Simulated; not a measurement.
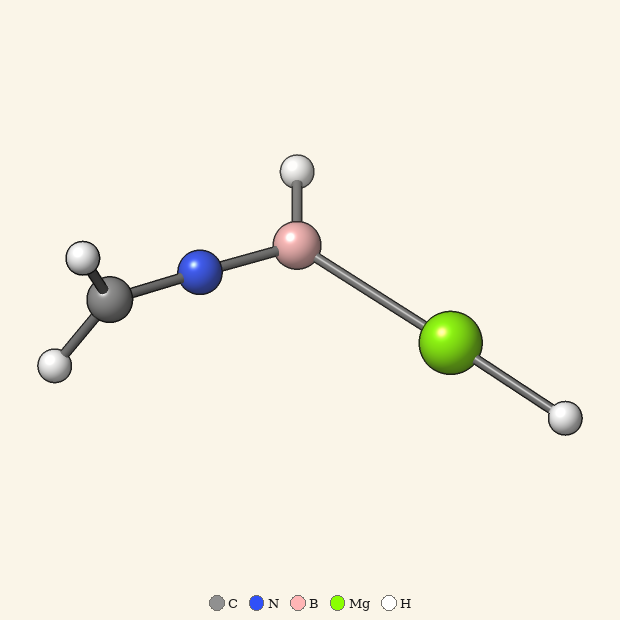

The computed structure is the end point of a PBE-D4/def2-SVP optimisation. No frequency run is at hand to confirm it as a minimum. Method: RKS PBE-D4/def2-SVP.

Q: What is the dipole moment?

A: 1.37 D.

Q: What is the dispersion correction?

A: −12.0 kJ/mol.

Cost: the run behind this (8 atoms in its input) took 23 s on 2 threads of Intel Xeon Platinum 8375C. The host was shared with other jobs. The program was a development build.
